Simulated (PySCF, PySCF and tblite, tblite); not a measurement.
# B₂H₇NOSi: a path driven as rotation about a bond, and NMR exchange

How fast is rotation about a bond in B₂H₇NOSi (`BNBO[SiH3]`), and when do the exchanging lines merge?

Programs: PySCF 2.14.0 with density-fitted response routines of our own, and tblite 0.8.0. All values are computed, except where a source is named. Atoms count from 0 throughout.

## 1. The starting structure

12 atoms, charge 0, multiplicity 1; geometry from: force field or distance geometry start.

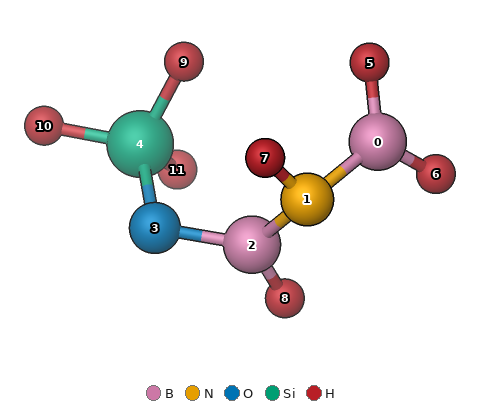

The starting geometry (boron pink, nitrogen amber, oxygen blue, silicon teal, hydrogen red), atoms numbered.

## 2. GFN2-xTB relaxation, start minimum

Job settings and geometry (Å):

```
{"job": {"xc": "GFN2-xTB", "basis": "xTB", "kind": "relax"}, "charge": 0, "multiplicity": 1}
B      1.904100     0.473400    -0.764000
N      1.351800     0.686100     0.637300
B      0.378600    -0.449400     0.937800
O     -1.030400    -0.137600     1.237300
Si    -1.885500    -0.301700    -0.232200
H      1.537500     1.180500    -1.646900
H      2.598800    -0.440800    -1.007100
H      0.820700     1.579600     0.645700
H      0.766700    -1.560700     1.039700
H     -1.395500     0.686600    -1.209000
H     -3.316700    -0.053900    -0.002400
H     -1.728700    -1.662900    -0.779000
```

Run with:

```bash
OMP_NUM_THREADS=1 python ens_run.py task.json out
```

The driver reads the study from task.json and runs its stages one after another.

The log of the run:

```text
step      E/eV     max force
  0    -404.32055    3.573
  1    -404.74027    2.400
  2    -405.04689    1.217
  3    -405.09563    0.571
  4    -405.13642    0.576
  5    -405.16059    0.575
  6    -405.24334    0.596
  7    -405.28168    0.596
  8    -405.32397    0.589
  9    -405.36214    0.571
 10    -405.40595    0.545
 11    -405.44602    0.593
 12    -405.48294    0.492
 13    -405.51478    0.435
 14    -405.53890    0.469
 15    -405.55859    0.425
 16    -405.57832    0.422
 17    -405.59754    0.451
 18    -405.61535    0.360
 19    -405.62804    0.292
 20    -405.63922    0.268
 21    -405.65270    0.326
 22    -405.67181    0.368
 23    -405.68794    0.400
 24    -405.69835    0.343
 25    -405.70543    0.273
 26    -405.71235    0.247
 27    -405.72057    0.283
 28    -405.72769    0.324
 29    -405.73360    0.296
 30    -405.73954    0.212
 31    -405.74636    0.237
 32    -405.75449    0.251
 33    -405.76236    0.226
 34    -405.76917    0.239
 35    -405.77575    0.280
 36    -405.78496    0.311
 37    -405.79704    0.437
 38    -405.81243    0.503
 39    -405.82889    0.568
 40    -405.84536    0.466
 41    -405.85724    0.288
 42    -405.86575    0.218
 43    -405.87184    0.280
 44    -405.88241    0.234
 45    -405.89471    0.423
 46    -405.91004    0.468
 47    -405.92731    0.410
 48    -405.93970    0.285
 49    -405.94861    0.252
 50    -405.95981    0.287
 51    -405.97444    0.353
 52    -405.98305    0.308
 53    -405.98943    0.450
 54    -405.99540    0.165
 55    -405.99920    0.147
 56    -406.00264    0.165
 57    -406.00579    0.126
 58    -406.00806    0.102
 59    -406.01014    0.110
 60    -406.01271    0.145
 61    -406.01549    0.145
 62    -406.01753    0.099
 63    -406.01844    0.091
 64    -406.01892    0.051
 65    -406.01930    0.050
 66    -406.01959    0.043
 67    -406.01978    0.030
 68    -406.01994    0.029
 69    -406.02007    0.034
 70    -406.02019    0.036
 71    -406.02032    0.031
 72    -406.02050    0.035
 73    -406.02069    0.030
 74    -406.02083    0.032
 75    -406.02091    0.030
 76    -406.02096    0.022
 77    -406.02102    0.022
 78    -406.02107    0.025
 79    -406.02111    0.020
 80    -406.02113    0.016
 81    -406.02115    0.012
 82    -406.02117    0.010
 83    -406.02119    0.011
 84    -406.02120    0.007
 85    -406.02122    0.008
 86    -406.02122    0.008
 87    -406.02123    0.007
 88    -406.02124    0.008
 89    -406.02125    0.010
 90    -406.02127    0.011
 91    -406.02128    0.009
 92    -406.02129    0.006
 93    -406.02130    0.007
 94    -406.02130    0.009
 95    -406.02132    0.013
 96    -406.02134    0.016
 97    -406.02138    0.015
 98    -406.02142    0.010
 99    -406.02143    0.010
100    -406.02145    0.010
101    -406.02146    0.014
102    -406.02149    0.016
103    -406.02151    0.010
104    -406.02152    0.003
105    -406.02152    0.002
```

Gain 1.701 eV; displacement 1.08 Å root mean square.

## 3. Relaxed scan, rotation

Job settings and geometry (Å):

```
{"job": {"xc": "GFN2-xTB", "basis": "xTB", "coordinate": [["t", [3, 2, 1, 0], 0.25], ["t", [3, 2, 1, 7], 0.25], ["t", [8, 2, 1, 0], 0.25], ["t", [8, 2, 1, 7], 0.25]], "kind": "drive"}, "charge": 0, "multiplicity": 1}
B      2.468155     0.702185    -0.380777
N      1.100027     0.413248    -0.304839
B      0.433402    -0.589824     0.464898
O     -0.887753    -0.722630     0.407764
Si    -2.367409    -0.346135    -0.102308
H      2.833861     1.569725    -1.078464
H      3.213361     0.066693     0.257012
H      0.477478     0.980160    -0.867037
H      1.052685    -1.307577     1.156083
H     -2.365056     0.770964    -1.057760
H     -3.096667     0.024110     1.108500
H     -2.860887    -1.561605    -0.745847
```

The log of the run:

```text
point  coordinate     E/eV
  0    -75.300     -405.99910
  1    -60.600     -405.93648
  2    -45.700     -405.84381
  3    -30.700     -405.74127
  4    -15.400     -405.65805
  5      0.200     -405.63091
  6     15.800     -405.67647
  7     31.000     -405.76834
  8     45.900     -405.86431
  9     60.600     -405.93578
 10     75.300     -405.97452
 11     90.100     -405.98178
```

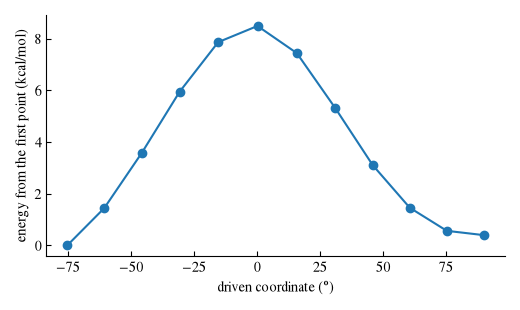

Energy along the scan.

## 4. Nudged elastic band, leg 1

The job, as its differences from that of step 3:

```diff
@@ -1,2 +1,2 @@
-{"job": {"xc": "GFN2-xTB", "basis": "xTB", "coordinate": [["t", [3, 2, 1, 0], 0.25], ["t", [3, 2, 1, 7], 0.25], ["t", [8, 2, 1, 0], 0.25], ["t", [8, 2, 1, 7], 0.25]], "kind": "drive"}, "charge": 0, "multiplicity": 1}
+{"job": {"xc": "GFN2-xTB", "basis": "xTB", "kind": "neb"}, "charge": 0, "multiplicity": 1}
 B      2.468155     0.702185    -0.380777
```

The log of the run:

```text
image   E - E0 / eV
  0       0.0000
  1       0.0723
  2       0.2781
  3       0.3815
  4       0.1408
  5       0.0409
  6       0.0307
```

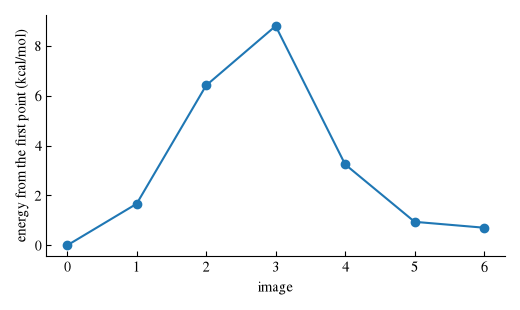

Energy along the band.

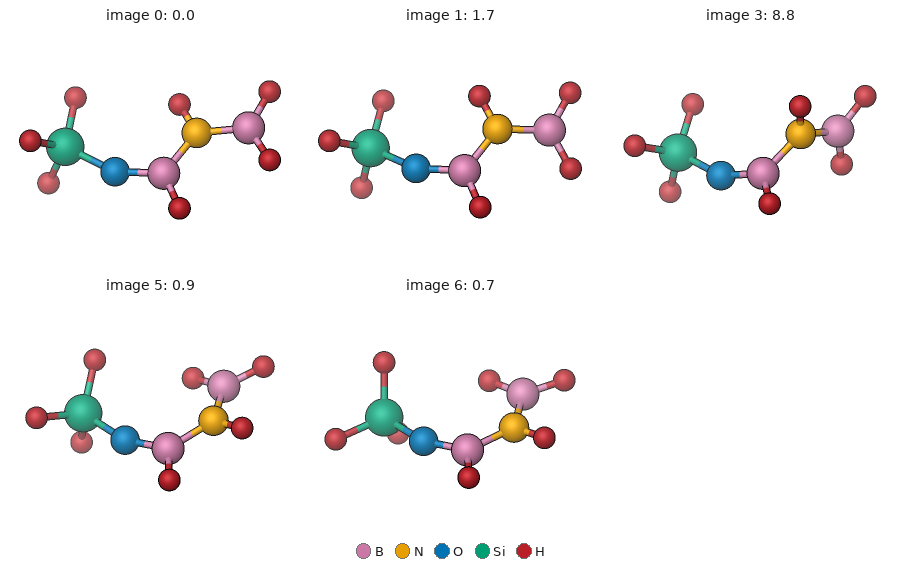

Images along the band, with energies in kcal/mol.

## 5. Saddle search, leg 1

Job settings and geometry (Å):

```
{"job": {"xc": "GFN2-xTB", "basis": "xTB", "kind": "saddle"}, "charge": 0, "multiplicity": 1}
B      2.029483     0.520499    -0.745242
N      1.206975     0.682344     0.357882
B      0.393769    -0.309742     1.061649
O     -0.788443    -0.677849     0.617061
Si    -2.119272    -0.504639    -0.286464
H      2.619968     1.443483    -1.165555
H      2.138342    -0.546923    -1.217561
H      1.190800     1.592500     0.794340
H      0.783059    -0.782535     2.072644
H     -1.982487     0.542374    -1.301579
H     -3.144983    -0.138014     0.693011
H     -2.327210    -1.821498    -0.880186
```

The log of the run:

```text
step      E/eV     max force
  0    -405.64001   0.0673
  1    -405.63589   0.0666
  2    -405.63087   0.2568
  3    -405.63457   0.0465
  4    -405.63278   0.0998
  5    -405.63409   0.0230
  6    -405.63326   0.0193
  7    -405.63288   0.0430
  8    -405.63301   0.0121
  9    -405.63291   0.0117
 10    -405.63292   0.0010
lowest wavenumbers (cm-1): -257.2 67.2 77.2 144.1 210.1 288.7
```

Point group C1; 1 imaginary mode, 257i cm⁻¹, carried by H7, H6, H8, B2. Steps downhill from it reached both ends.

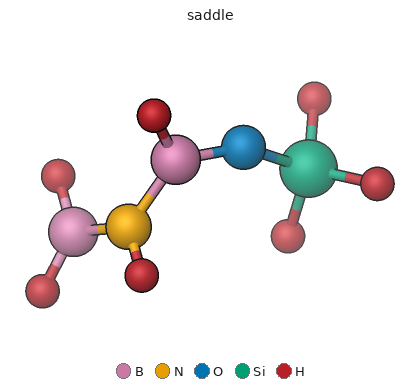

The saddle point.

## 6. Saddle search, other pyramid

Job settings and geometry (Å):

```
{"job": {"xc": "GFN2-xTB", "basis": "xTB", "kind": "saddle"}, "charge": 0, "multiplicity": 1}
B      1.259712     2.024161     0.677599
N      1.181884     0.674050     0.381387
B      0.415766    -0.360626     1.080784
O     -0.821789    -0.642912     0.729356
Si    -2.082667    -0.466446    -0.273700
H      1.966670     2.716260     0.047019
H      0.605689     2.445582     1.555058
H      1.761969     0.320779    -0.365480
H      0.893168    -0.956698     1.980968
H     -1.831069     0.505187    -1.340590
H     -3.150811    -0.006286     0.613535
H     -2.298105    -1.807958    -0.809826
```

The log of the run:

```text
step      E/eV     max force
  0    -405.62540   0.2137
  1    -405.63208   0.0558
  2    -405.63276   0.0319
  3    -405.63167   0.1096
  4    -405.63286   0.0081
  5    -405.63281   0.0365
  6    -405.63291   0.0024
lowest wavenumbers (cm-1): -257.3 69.3 77.4 144.3 210.2 288.7
```

Point group C1; 1 imaginary mode, 257i cm⁻¹, carried by H7, H6, H8, B2. Steps downhill from it reached both ends.

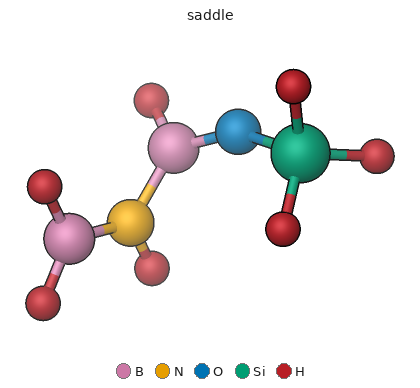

The saddle point.

## 7. DFT refinement, start: PBE0-D3(BJ)/def2-SVP

Job settings and geometry (Å):

```
{"job": {"xc": "PBE0", "basis": "def2-SVP", "kind": "refine"}, "charge": 0, "multiplicity": 1}
B      2.468155     0.702185    -0.380777
N      1.100027     0.413248    -0.304839
B      0.433402    -0.589824     0.464898
O     -0.887753    -0.722630     0.407764
Si    -2.367409    -0.346135    -0.102308
H      2.833861     1.569725    -1.078464
H      3.213361     0.066693     0.257012
H      0.477478     0.980160    -0.867037
H      1.052685    -1.307577     1.156083
H     -2.365056     0.770964    -1.057760
H     -3.096667     0.024110     1.108500
H     -2.860887    -1.561605    -0.745847
```

The log of the run:

```text
step      E/eV     max force
  0    -12869.39265   1.0283
  1    -12869.55129   0.3945
  2    -12869.57761   0.1484
  3    -12869.58098   0.1005
  4    -12869.58155   0.0701
  5    -12869.58127   0.0694
  6    -12869.58223   0.0264
  7    -12869.58233   0.0143
```

Run time: 41 s. Hardware: 1 thread of INTEL XEON PLATINUM 8581C at 2.30GHz, shared host; peak memory 0.55 GiB.

Gain 0.190 eV; displacement 0.14 Å root mean square.

**DFT refinement, saddle of leg 1: PBE0-D3(BJ)/def2-SVP**

Job settings and geometry (Å):

```
{"job": {"xc": "PBE0", "basis": "def2-SVP", "kind": "refine"}, "charge": 0, "multiplicity": 1}
B      1.995842     0.528332    -0.728946
N      1.181884     0.674050     0.381387
B      0.415766    -0.360626     1.080784
O     -0.821789    -0.642912     0.729356
Si    -2.082667    -0.466446    -0.273700
H      2.501410     1.473803    -1.205295
H      2.165409    -0.547367    -1.164140
H      1.030961     1.606921     0.736467
H      0.893168    -0.956698     1.980968
H     -1.831069     0.505187    -1.340590
H     -3.150811    -0.006286     0.613535
H     -2.298105    -1.807958    -0.809826
```

The log of the run:

```text
step      E/eV     max force
  0    -12868.89105   1.0280
  1    -12869.06284   0.4356
  2    -12869.09043   0.2579
  3    -12869.09576   0.1044
  4    -12869.09648   0.0755
  5    -12869.09682   0.0517
  6    -12869.09722   0.0698
  7    -12869.09744   0.1184
  8    -12869.09850   0.1335
  9    -12869.09902   0.2055
 10    -12869.09871   0.3432
 11    -12869.10159   0.0811
 12    -12869.10208   0.0290
 13    -12869.10375   0.0560
 14    -12869.10636   0.1767
 15    -12869.10379   0.0885
 16    -12869.10346   0.0939
 17    -12869.10399   0.0870
 18    -12869.10515   0.0751
 19    -12869.10660   0.0907
 20    -12869.10730   0.1837
 21    -12869.10702   0.0815
 22    -12869.10762   0.0977
 23    -12869.10869   0.0617
 24    -12869.10952   0.1542
```

Wall time 2.2 min (1 thread of INTEL XEON PLATINUM 8581C at 2.30GHz, shared host); peak memory 0.54 GiB.

Why it failed: The run ended before it met its thresholds. Numbers from the part that failed are no properties of the molecule.

## 8. Shieldings, start: B3LYP/pcSseg-1 in acetone

Job settings and geometry (Å):

```
{"job": {"kind": "nmr", "xc": "B3LYP", "basis": "pcSseg-1", "solvent": "acetone", "pop": false}, "charge": 0, "multiplicity": 1}
B      2.468155     0.702185    -0.380777
N      1.100027     0.413248    -0.304839
B      0.433402    -0.589824     0.464898
O     -0.887753    -0.722630     0.407764
Si    -2.367409    -0.346135    -0.102308
H      2.833861     1.569725    -1.078464
H      3.213361     0.066693     0.257012
H      0.477478     0.980160    -0.867037
H      1.052685    -1.307577     1.156083
H     -2.365056     0.770964    -1.057760
H     -3.096667     0.024110     1.108500
H     -2.860887    -1.561605    -0.745847
```

The log of the run:

```text
coarse grid: 10288 points
cycle   1  E = -473.3771056984  dE =  4.188e-01  |g| = 7.994e-01  |ddm| = 2.933e+00
cycle   2  E = -473.1688114893  dE =  2.083e-01  |g| = 1.320e+00  |ddm| = 1.429e+00
cycle   3  E = -473.4883950462  dE = -3.196e-01  |g| = 1.164e-01  |ddm| = 1.020e+00
cycle   4  E = -473.4907493342  dE = -2.354e-03  |g| = 5.572e-02  |ddm| = 1.113e-01
cycle   5  E = -473.4913338106  dE = -5.845e-04  |g| = 1.739e-02  |ddm| = 3.745e-02
cycle   6  E = -473.4914009892  dE = -6.718e-05  |g| = 1.890e-03  |ddm| = 1.173e-02
cycle   7  E = -473.4914018700  dE = -8.808e-07  |g| = 4.647e-04  |ddm| = 1.777e-03
final grid: 94152 points
cycle   8  E = -473.5300079897  dE = -2.589e-05  |g| = 5.796e-03  |ddm| = 1.297e-02
cycle   9  E = -473.5299981457  dE =  9.844e-06  |g| = 9.147e-03  |ddm| = 8.002e-03
cycle  10  E = -473.5300146841  dE = -1.654e-05  |g| = 6.537e-04  |ddm| = 4.933e-03
cycle  11  E = -473.5300147694  dE = -8.528e-08  |g| = 2.119e-04  |ddm| = 6.142e-04
cycle  12  E = -473.5300147762  dE = -6.833e-09  |g| = 7.280e-05  |ddm| = 1.388e-04
cycle  13  E = -473.5300147771  dE = -9.519e-10  |g| = 1.548e-05  |ddm| = 5.649e-05
converged SCF energy = -473.5300147771

GIAO shielding tensors (ppm)
atom      isotropic    diamagn.    paramagn.     s11        s22        s33       span
  0 B       51.336     193.537    -142.202     15.176     18.494    120.338    105.162
  1 N       84.314     324.547    -240.232    -53.562     81.435    225.071    278.634
  2 B       68.525     196.684    -128.159     53.249     60.418     91.909     38.659
  3 O      220.683     396.317    -175.634    142.105    159.828    360.114    218.009
  4 Si     391.052     879.237    -488.186    357.540    363.534    452.083     94.543
  5 H       26.711      29.865      -3.155     24.669     27.306     28.157      3.488
  6 H       26.790      30.756      -3.965     24.156     27.624     28.591      4.434
  7 H       24.961      33.933      -8.972     21.246     26.090     27.546      6.300
  8 H       27.400      31.619      -4.220     24.880     27.653     29.666      4.786
  9 H       26.455      30.019      -3.563     23.085     25.687     30.594      7.509
 10 H       26.788      29.013      -2.225     23.593     25.271     31.501      7.908
 11 H       26.789      28.910      -2.122     23.593     25.272     31.501      7.908
```

Run time: 8.1 s. Hardware: 1 thread of INTEL XEON PLATINUM 8581C at 2.30GHz, shared host; peak memory 0.66 GiB.

This run: HOMO -8.40 eV, LUMO -0.80 eV; dipole 2.67 D.

## 9. Shieldings, saddle of leg 1: B3LYP/pcSseg-1 in acetone

Job settings and geometry (Å):

```
{"job": {"kind": "nmr", "xc": "B3LYP", "basis": "pcSseg-1", "solvent": "acetone", "pop": false}, "charge": 0, "multiplicity": 1}
B      1.995842     0.528332    -0.728946
N      1.181884     0.674050     0.381387
B      0.415766    -0.360626     1.080784
O     -0.821789    -0.642912     0.729356
Si    -2.082667    -0.466446    -0.273700
H      2.501410     1.473803    -1.205295
H      2.165409    -0.547367    -1.164140
H      1.030961     1.606921     0.736467
H      0.893168    -0.956698     1.980968
H     -1.831069     0.505187    -1.340590
H     -3.150811    -0.006286     0.613535
H     -2.298105    -1.807958    -0.809826
```

The log of the run:

```text
coarse grid: 10288 points
cycle   1  E = -473.3551992430  dE =  4.238e-01  |g| = 8.080e-01  |ddm| = 2.934e+00
cycle   2  E = -473.1356324412  dE =  2.196e-01  |g| = 1.346e+00  |ddm| = 1.481e+00
cycle   3  E = -473.4702719494  dE = -3.346e-01  |g| = 1.193e-01  |ddm| = 1.058e+00
cycle   4  E = -473.4728902801  dE = -2.618e-03  |g| = 5.158e-02  |ddm| = 1.202e-01
cycle   5  E = -473.4733661816  dE = -4.759e-04  |g| = 1.955e-02  |ddm| = 4.015e-02
cycle   6  E = -473.4734517720  dE = -8.559e-05  |g| = 1.994e-03  |ddm| = 1.294e-02
cycle   7  E = -473.4734527480  dE = -9.761e-07  |g| = 4.470e-04  |ddm| = 1.893e-03
final grid: 94152 points
cycle   8  E = -473.5116985495  dE = -2.731e-05  |g| = 5.913e-03  |ddm| = 1.531e-02
cycle   9  E = -473.5116879939  dE =  1.056e-05  |g| = 9.405e-03  |ddm| = 8.992e-03
cycle  10  E = -473.5117055446  dE = -1.755e-05  |g| = 7.125e-04  |ddm| = 5.505e-03
cycle  11  E = -473.5117056603  dE = -1.156e-07  |g| = 1.873e-04  |ddm| = 6.602e-04
cycle  12  E = -473.5117056654  dE = -5.107e-09  |g| = 8.403e-05  |ddm| = 1.384e-04
cycle  13  E = -473.5117056666  dE = -1.256e-09  |g| = 1.800e-05  |ddm| = 6.353e-05
cycle  14  E = -473.5117056667  dE = -6.889e-11  |g| = 3.095e-06  |ddm| = 1.681e-05
converged SCF energy = -473.5117056667

GIAO shielding tensors (ppm)
atom      isotropic    diamagn.    paramagn.     s11        s22        s33       span
  0 B       63.240     195.653    -132.413     23.852     37.420    128.447    104.595
  1 N       97.492     325.099    -227.607    -27.439    128.981    190.935    218.374
  2 B       62.638     194.410    -131.772     42.458     49.852     95.605     53.147
  3 O      166.941     397.029    -230.087     52.331    110.764    337.729    285.398
  4 Si     388.434     879.271    -490.837    356.956    362.104    446.242     89.286
  5 H       27.197      30.666      -3.469     25.221     27.737     28.632      3.411
  6 H       27.388      32.185      -4.796     24.753     27.712     29.700      4.947
  7 H       26.207      31.593      -5.387     23.312     25.432     29.876      6.564
  8 H       26.758      29.959      -3.201     24.355     26.653     29.265      4.910
  9 H       26.592      30.443      -3.851     23.386     26.076     30.315      6.929
 10 H       26.805      28.939      -2.133     23.617     25.290     31.509      7.893
 11 H       26.803      29.273      -2.470     23.571     25.296     31.542      7.971
```

It took 12 s on 1 thread of INTEL XEON PLATINUM 8581C at 2.30GHz, shared host; peak memory 0.69 GiB.

In short: HOMO -8.00 eV, LUMO -0.39 eV; dipole 2.52 D.

Orbitals, density, ELF and potential are computed afterwards from the orbital file.

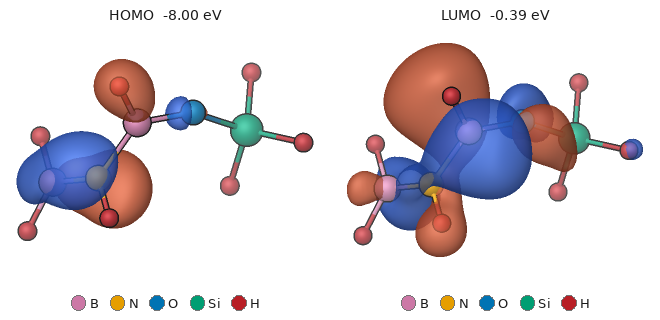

B3LYP/pcSseg-1 orbitals near the gap, drawn at the value that encloses 70 % of each; the two colours are the two signs.

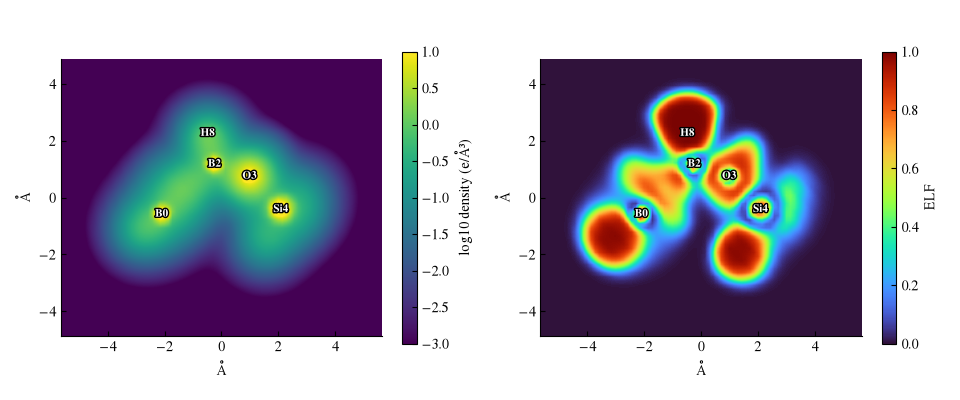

Density (left) and ELF (right) in a plane through or near 5 of the atoms.

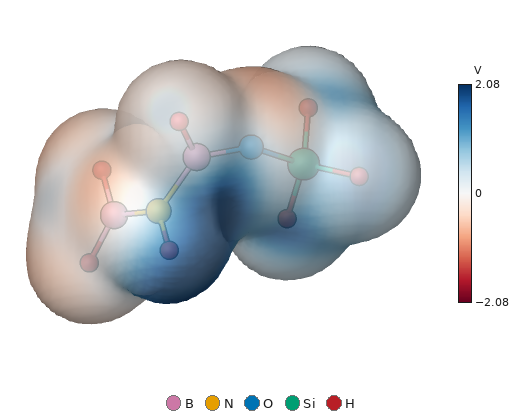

The potential that a unit positive charge feels on the 0.002 e/bohr³ surface, from -0.70 to 2.08 V.

(Continued in part 2 of 2.)

Hardware for the timed runs behind this: one thread of Intel Xeon Platinum 8581C. The machines were shared with other jobs.
